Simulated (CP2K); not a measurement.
# Hydrogen peroxide monohydrate: bond lengths

Hydrogen peroxide monohydrate (H₄O₃), its geometry optimised with PBE in CP2K. Hydrogen atoms carry no label.

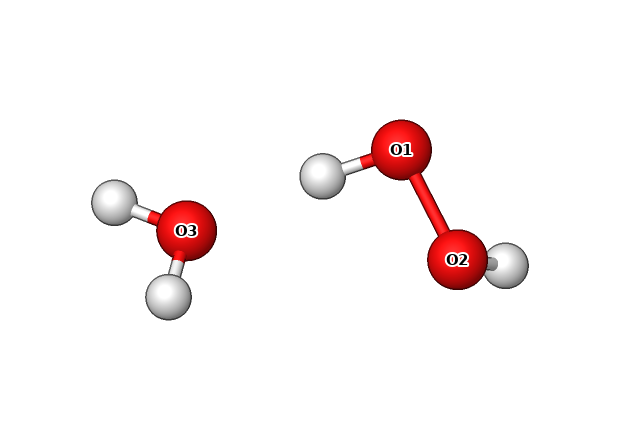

| bond | length (Å) |
| --- | --- |
| O1–O2 | 1.476 |

Cost of the run (CP2K, relaxation, PBE, H4O3, 7 atoms, basis TZV2P-MOLOPT): 57 s of wall time on 2 threads of Arm Neoverse V2, shared host.
